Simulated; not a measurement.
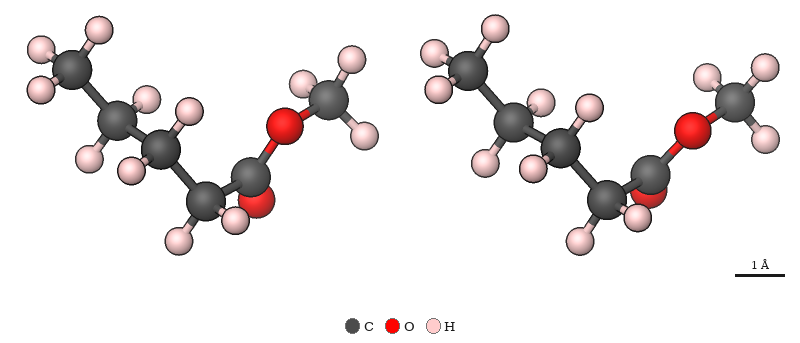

Two geometries of C6H12O2, drawn at one scale. One is the start of a relaxation, the other its converged end. The picture is a ball-and-stick view, seen from a free direction.

All numbers below come from an electronic-structure code, RKS PBE0-D4/def2-TZVP. (force threshold 0.005 eV/Å; at most 150 steps)

Which of the two is the end point?

Answer. The left one is the relaxed one. The start comes from PBE-D4/def2-SVP. An H atom moves most after the best rigid fit: 0.33 Å. By element the largest moves are H 0.33 Å, O 0.28 Å, C 0.14 Å. Some distances before and after: C–O 1.362 → 1.342 Å, C–H 1.111 → 1.094 Å, C–O 1.216 → 1.202 Å, C–C 1.539 → 1.525 Å. The energy falls by 8.90 kJ/mol in 15 accepted moves (16 points after the start). The largest force component goes from 1 to 0.0033 eV/Å. The line search rejected the trial step at point 11 of the run, counted from 0.

Run time: the PBE0-D4/def2-TZVP relaxation behind this (20 atoms in its input) took 80 s of wall time on one NVIDIA H100 GPU, with 2 threads of AMD EPYC 7R13. The host and GPU were shared with other jobs. The program was a development build.
